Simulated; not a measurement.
The Pu⁴⁹⁺ ion in the configuration [Kr] 4d8 6d1 (4d3/2: 4, 4d5/2: 4, 6d3/2: 1). Method: Dirac Kohn-Sham, PBE, spin-unpolarised, spherical densities, finite nucleus; computed with the in-house radial solver.

```
Z 94
configuration [Kr] 4d8 6d1
relativity Dirac
functional pbe,pbe
spin unpolarised
j_filling energy
nucleus finite rms 5.8948 fm
c 137.035999084
```

Wanted: the large and small radial components of the 6d3/2 spinor.

The spinor has κ = 2: the large component has l = 2 and 3 radial nodes (r = 0.136, 0.319 and 0.621 bohr), the small one has l = 1. The small component carries 0.13 % of the norm; ⟨r⟩ = 0.845 bohr and the eigenvalue is −1124 eV.

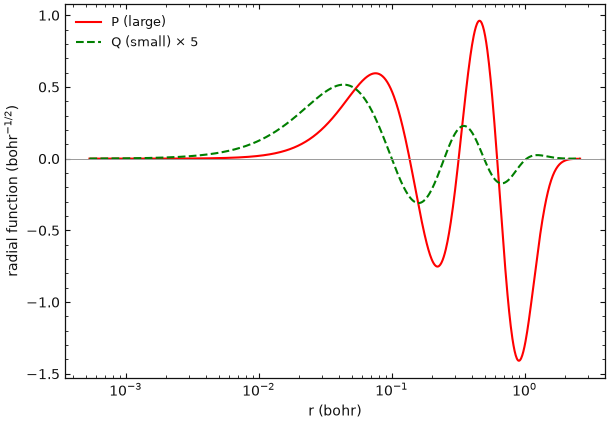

The run behind this needed 0.11 s (wall time) on one thread (processor not recorded).
